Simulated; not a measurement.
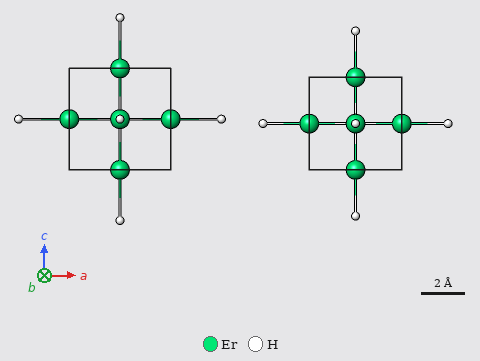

Two geometries of crystalline Er₃H (a generated structure, set up in Pm-3m) (coarse preliminary run), drawn at one scale. One is the start of a relaxation, the other its converged end. A ball-and-stick model of the cell of the calculation, seen along the b axis.

All numbers below come from DFT PBE, scalar-relativistic, plane waves, PAW; 4f electrons in the core of a trivalent norm-conserving potential. Set-up: plane-wave cutoff 770 eV; k-point mesh 4 × 4 × 4; occupations gaussian; smearing width 0.1 eV; no spin polarisation; cell and atoms relaxed; force threshold 0.04 eV/Å; at most 70 steps.

Q: Which geometry has the lower energy?

A: The left one is the relaxed one. No atom moves by more than 0.005 Å relative to the cell. Cell: a = b = c 4.336 → 4.753 Å (+9.6 %). Volume +31.7 %. Some distances before and after: Er–Er 3.066 → 3.361 Å, Er–H 2.168 → 2.377 Å. The space group stays Pm-3m (No. 221). Over 4 accepted moves (6 points after the start) the energy falls by 277 meV per atom. All forces vanish by symmetry, so only the cell relaxes. The pressure goes from 16.78 to 0.06 GPa. At 2 points the geometry stayed and the basis and grid were re-selected for the new cell (energy shift of 5.1 meV per atom at most each time). Cost: 48 s on 1 thread of Intel(R) Xeon(R) Processor @ 2.50GHz (Skylake/Cascade Lake), on a shared host, peak memory 0.41 GiB.
